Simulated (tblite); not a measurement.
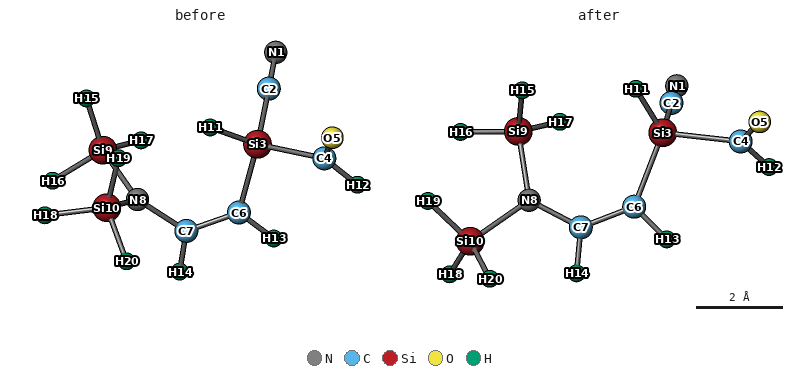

The structure of C$_{4}$H$_{10}$N$_{2}$OSi$_{3}$ before (left) and after (right) a relaxation, at one scale.

Style: ball-and-stick. Shown from a free direction.

Method: GFN2-xTB geometry optimisation, gas phase in tblite. 

What changed between the two?

After 221 geometry steps the energy has fallen by 56.9 kJ/mol. The atom that moves furthest after the best rigid fit is H19 (2.60 Å). Largest moves by element: H 2.60 Å, Si 1.39 Å, N 1.23 Å, O 0.98 Å, C 0.80 Å. Near-neighbour distances that change, for instance: Si3–C4 1.853 → 1.925 Å, C2–Si3 1.819 → 1.876 Å, C7–N8 1.426 → 1.370 Å, N8–Si10 1.806 → 1.763 Å. Bond angles that change, for instance: C6–Si3–H11 108.0° → 121.0°, C2–Si3–C4 110.2° → 101.9°, C6–C7–N8 123.0° → 131.2°. Among other motions, groups turn about C7–N8 by about 70°, N8–Si9 by about 50°, N8–Si10 by about 45°. Cost: 9.8 s on 1 thread of Intel(R) Xeon(R) Processor @ 2.50GHz (shared host).
